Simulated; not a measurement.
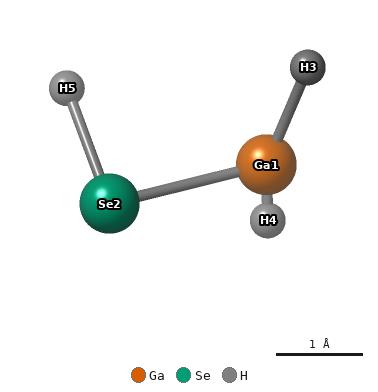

This is the input geometry for a relaxation of GaH₃Se (coarse preliminary run). The picture is a ball-and-stick view, seen face on.

The start comes from a force field.

These are results of RKS PBE-D4/def2-SVP, not measurements.

The input:
```yaml
crystal:
  periodic: [false, false, false]
  atoms:
    - {symbol: Ga, position_ang: [-0.460300, -0.578500, -0.231200]}
    - {symbol: Se, position_ang: [0.168900, 1.246400, -0.286600]}
    - {symbol: H, position_ang: [-0.425900, -1.212700, 0.948400]}
    - {symbol: H, position_ang: [-0.754800, -0.376000, -0.792700]}
    - {symbol: H, position_ang: [1.522000, 0.847200, 0.320700]}
basis:
  gaussian: {orbitals: def2-SVP}
hamiltonian: {xc: pbe, dispersion: d4}
relax: {f_tol: 0.03, max_steps: 200}
```

Q: Predict the outcome.

A: The atom that moves furthest after the best rigid fit is H4 (1.05 Å). Largest moves by element: H 1.05 Å, Se 0.65 Å, Ga 0.12 Å. Among the contacts that change: Se2–H4 1.934 → 3.315 Å, Ga1–H4 0.666 → 1.572 Å, Ga1–Se2 1.931 → 2.340 Å, Ga1–H3 1.340 → 1.573 Å. Among the angles between lasting bonds that change: Se2–Ga1–H4 80.4° → 114.4°, H3–Ga1–H4 153.9° → 127.5°. Among other motions, groups turn about Ga1–Se2 by about 45°. After 8 geometry steps the energy has fallen by 813.6 kcal/mol. The largest force component goes from 130 to 0.015 eV/Å.

Step by step:

```
step  E − E(0), kcal/mol  largest force component, eV/Å
   0                0.00                       130.8000
   1             -600.63                        25.5400
   2             -712.71                        14.5800
   3             -775.06                         6.3830
   4             -801.51                         1.7610
   5             -809.43                         0.4964
   6             -811.48                         0.7406
   7             -813.55                         0.0795
   8             -813.62                         0.0152
```

The structure at the end:

```xyz
5

Ga   -0.5121   -0.5096   -0.1519
Se    0.7632    1.4266   -0.4676
H    -0.1575   -1.4401    1.0654
H    -1.6471   -0.7217   -1.2187
H     1.6034    1.1712    0.7313
```

After the run, drawn alike:

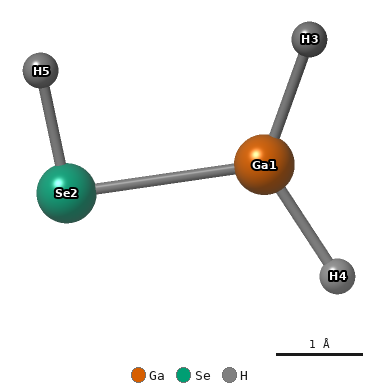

The run behind this (5 atoms in its input) took 9.5 s of wall time on 2 threads (processor not recorded). The program was a development build.
